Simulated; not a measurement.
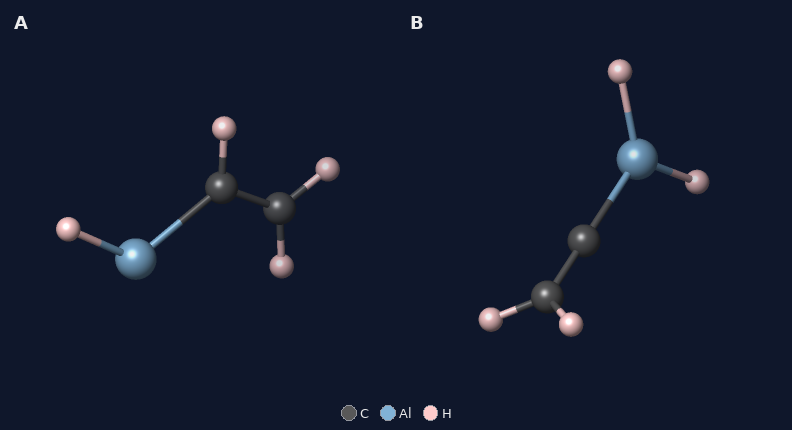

2 stationary structures of one formula. The species is neutral and a spin doublet. Geometries: PBE0-D4/def2-TZVP. Electronic energies: UHF-CCSD(T) (frozen core)/def2-TZVPP, without zero-point energy. No frequency run is at hand to confirm each as a minimum. Each is one conformer, not always the lowest.

Which is lowest in energy, and by how much?

Answer. A is lowest (Cs); B lies 0.553 eV above it (C2v).

Give E(B) − E(A) in eV at these levels too: PBE0-D4/def2-TZVP; UHF-CCSD(T) (frozen core)/def2-TZVPP; PBE0-D4/def2-TZVPP; ωB97M-V/def2-TZVPP; B3LYP-D4/def2-TZVPP; r2SCAN-D4/def2-TZVPP; PBE-D4/def2-TZVPP.

```tsv
level	E(B) − E(A) (eV)
PBE0-D4/def2-TZVP	+0.591
UHF-CCSD(T) (frozen core)/def2-TZVPP	+0.553
PBE0-D4/def2-TZVPP	+0.599
ωB97M-V/def2-TZVPP	+0.439
B3LYP-D4/def2-TZVPP	+0.489
r2SCAN-D4/def2-TZVPP	+0.467
PBE-D4/def2-TZVPP	+0.600
```

The determinant isn't a pure spin state (⟨S²⟩ up to 0.90).

Run times: 14 timed runs behind this (inputs of 7 atoms) took 2.4 to 50 s of wall time each (median 6 s), on 2 threads of Arm Neoverse V1. The hosts were shared, and the program was a development build.
